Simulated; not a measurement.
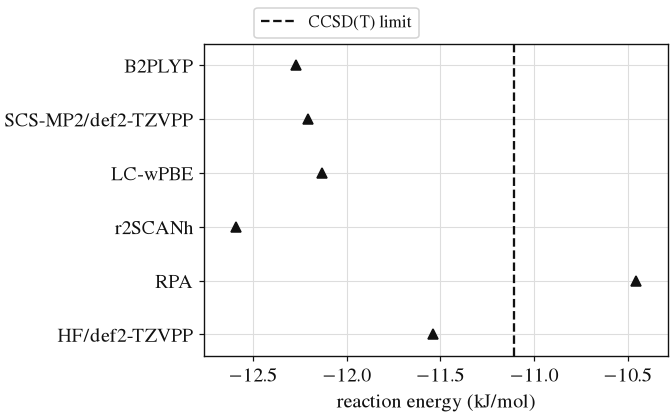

Electronic reaction energy of C₂H₉AlN₂ (C[CH2][Al]([NH2])[NH2]) + AlHCl₂ ([Cl][AlH][Cl]) → C₂H₅AlCl₂ (C[CH2][Al]([Cl])[Cl]) + AlN₂H₅ ([NH2][AlH][NH2]) (SMILES in brackets) at several levels (functionals in def2-TZVPP unless a basis is named), isolated molecules at PBE0-D4 triple-zeta geometries, minima by their frequencies, no zero-point or thermal terms. The line is frozen-core CCSD(T) at the basis limit (MP2 extrapolated from triple and quadruple zeta, plus CCSD(T) less MP2 in a smaller set). B2PLYP and RPA hold a correlation term that converges slowly with the basis, so part of the distance to the limit is basis error. No dispersion term is added to B2PLYP. The distance of SCS-MP2/def2-TZVPP to the limit includes basis error.

> Which level comes closest to the line (CCSD(T) limit), and which misses most?

Closest HF/def2-TZVPP (−11.5 kJ/mol), against −11.1 kJ/mol; farthest r2SCANh (−12.6 kJ/mol).

> What range do the values span, the line included?

From −12.6 kJ/mol (r2SCANh) to −10.5 kJ/mol (RPA).

Known limits of this run: one conformer of each flexible molecule.
